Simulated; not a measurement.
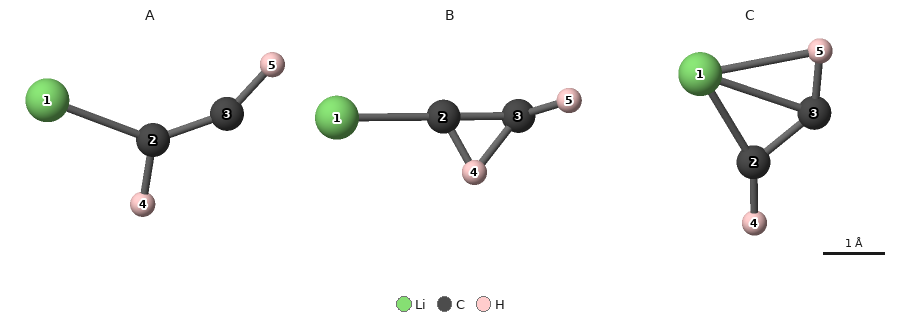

3 geometries from one relaxation of C2H2Li (multiplicity 2), in shuffled order. Style: ball-and-stick. Shown at a tilt.

The calculation used an electronic-structure code, UKS PBE-D4/def2-SVP. Settings: force threshold 0.03 eV/Å; at most 250 steps.

> Order the frames from highest to lowest energy.

B, A, C. They are steps 0, 6, 17, at +216.1 kJ/mol, +37.7 kJ/mol relative to the last. Li1 moves most after the best rigid fit: 1.28 Å. By element the largest moves are Li 1.28 Å, H 1.18 Å, C 0.79 Å. Near-neighbour distances that change, for instance: Li1–H5 3.886 → 2.043 Å, Li1–C3 3.181 → 2.120 Å, C3–H4 1.259 → 2.167 Å, C2–H4 1.060 → 1.105 Å. Bond angles that change, for instance: Li1–C2–C3 180.0° → 80.1°, C3–C2–H4 63.0° → 127.3°, Li1–C2–H4 117.0° → 152.6°. The energy falls by 216.1 kJ/mol in 16 accepted moves (17 points after the start). The largest force component goes from 5.3 to 0.023 eV/Å. The line search rejected the trial step at point 13 of the run, counted from 0. Cost: 9.5 s on 2 threads of AMD EPYC 9R45 96-Core (shared host).
